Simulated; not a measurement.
The Fe³⁺ ion in the configuration [Ar] 3d5 (3d: 3 up, 2 down). Theory: non-relativistic Kohn-Sham, r2SCAN, spin-polarised, spherical densities, point nucleus (computed with the in-house radial solver).

Wanted: the number of electrons inside radius r (solid) and the radial density 4πr²ρ (dashed).

The count levels off at 23 electrons. Half of them lie within 0.509 bohr, 90 % within 1.22 bohr and 99 % within 2.03 bohr. The radial density has minima at 0.0901 and 0.446 bohr, where the count stands at 2.1 and 10.7; these part the shells that the density resolves.

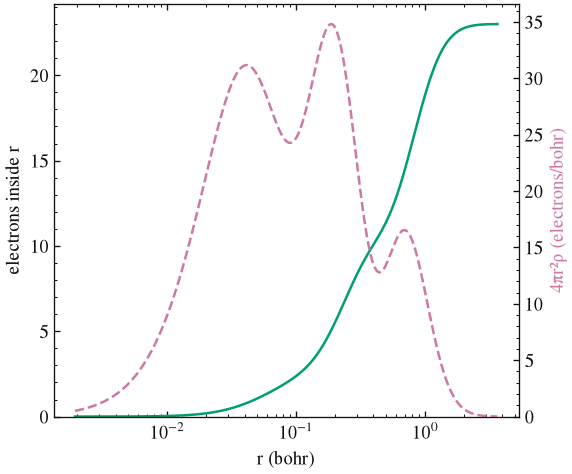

Cost: the run behind this needed 0.16 s (wall time) on one thread (processor not recorded).
